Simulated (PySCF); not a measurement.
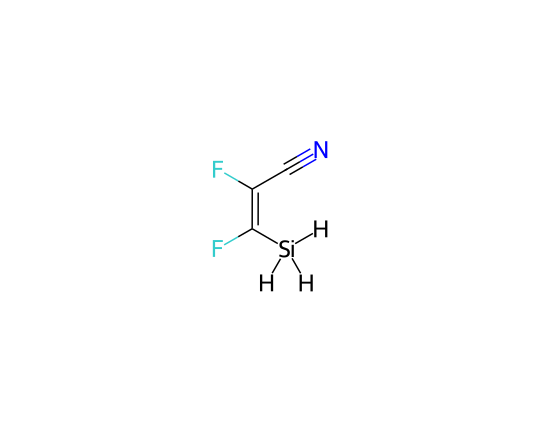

Computed geometry: GFN2-xTB optimisation. No frequency run is at hand to confirm it as a minimum. Level of theory: ωB97X-D/def2-SVPD, gas phase (PySCF 2.14.0). Excitations: vertical, linear response.

Predict the main results.

The species is C3H3F2NSi (`N#C/C(F)=C(/F)[SiH3]`).
- dipole moment: 2.86 D
- HOMO energy (Kohn–Sham orbital): −10.13 eV
- LUMO energy (Kohn–Sham orbital): −0.24 eV
- HOMO–LUMO gap: 9.89 eV
- mean static polarisability: 68.3 bohr³
- lowest vertical singlet excitation: 5.66 eV
- its oscillator strength: 0.003
- brightest of the 8 lowest singlets: 6.04 eV
- its oscillator strength: 0.34

The geometry is semi-empirical. Around Si such bond lengths and angles can be off by a tenth of an ångström or more and by several degrees, and values that hang on the shape move with them.

Cost: the TDDFT wB97X-D/def2-SVPD run behind this (10 atoms in its input) took 30 s of wall time on one thread of Arm Neoverse V1, with a peak memory of 0.72 GiB. The host was shared, so the time is rough.
